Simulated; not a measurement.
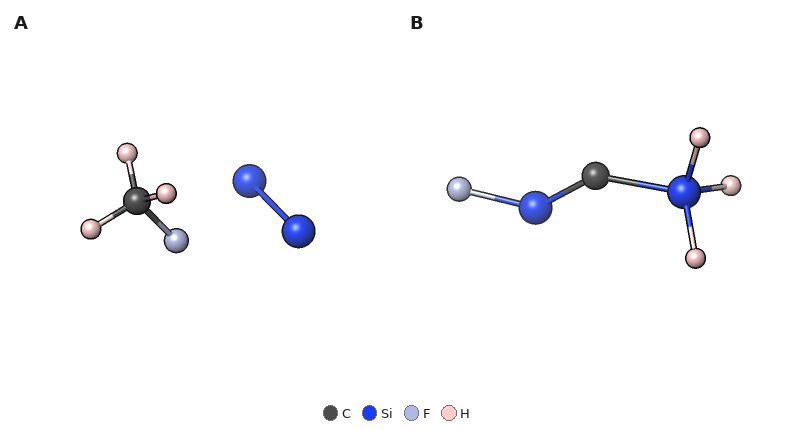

2 stationary structures of one formula. Geometries: PBE0-D4/def2-TZVP. Electronic energies: B3LYP-D4/def2-TZVPP, without zero-point energy. No frequency run is at hand to confirm each as a minimum. Each is one conformer, not always the lowest.

Rank them by energy, lowest first.

Answer. B is lowest (Cs); A lies 1.896 eV above it (Cs).

Timing: of two timed runs behind this (B3LYP-D4/def2-TZVPP), the shorter took 2.1 s of wall time and the longer 2.3 s, on 2 threads of Intel Xeon Platinum 8375C. Shared hosts; development build.
